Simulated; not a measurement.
Pt/1 ML Fe on Pt(001), 2 substrate layers: site moment.

Computed with an electronic-structure code: PBEsol; plane-wave spin-polarised DFT, collinear, PAW, self-consistent single point; PAW set soft_1. Run with cutoff 420 eV, 12×6×1 k-mesh, Fermi-Dirac occupations, smearing width 0.15 eV, search for lower states off, initial order antiferro q=(0,1/2,0) +-, supercell matrix ([1, 0, 0], [0, 2, 0], [0, 0, 1]), start orbitals atoms, PAW set soft 1, starting moments 0 0 0 0 2.8 -2.8 0 0 μB. Functional: PBEsol. The state is antiferromagnetic and need not be the lowest. The program's own search for lower states was off in the run that this rests on.

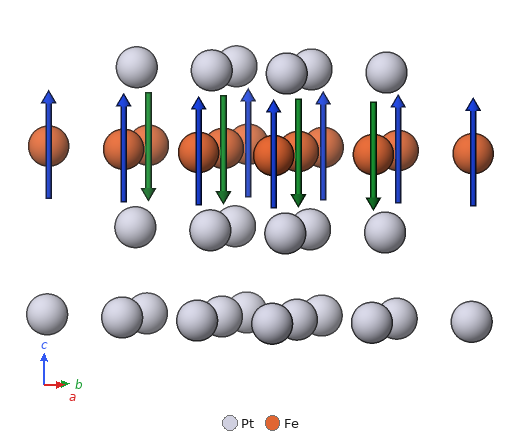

Site moment as arrows, the longest 3.01 μB. Up and down stand for the sign. Arrows give size and sign along the axis of quantisation, drawn up and down the page. The two directions have two colours. 3×1×1 cells are drawn. Some periodic images of atoms are drawn too.

Question: What does this show?

Opposed moments of equal size cancel, so the cell has no net moment. Symmetry leaves 4 kinds of site among the 8 atoms, and equivalent atoms carry values of equal size. Of the site moment by atom, the largest in size is 3.01 μB, on Fe5.

Site moment by atom:

```csv
atom,site moment (μB)
Pt1,0.05
Pt2,-0.05
Pt3,0.00
Pt4,0.00
Fe5,3.01
Fe6,-3.01
Pt7,0.00
Pt8,0.00
```

Run time: 24 s on 4 threads of Arm Neoverse V2, shared host (SCF, PBEsol, spin-polarised, FePt3, 8 atoms, k-mesh 12×6×1, cutoff 420 eV).

[Logs and program files are shortened in this print: banners, set-up blocks, solver, clock and traceback lines can be left out without a mark of their own.]

[Logs are printed without paths, hosts, clocks, repeated set-up lines and the standing remarks that a program may print on its own settings, such as how far it seeks lower states.]

[Hosts, paths, dates, database ids (printed as entryN), source tags and the programs' standing remarks are cut or masked in the printed files.]

[Where a cell is said to come from a database of computed structures, the database is the Materials Project.]
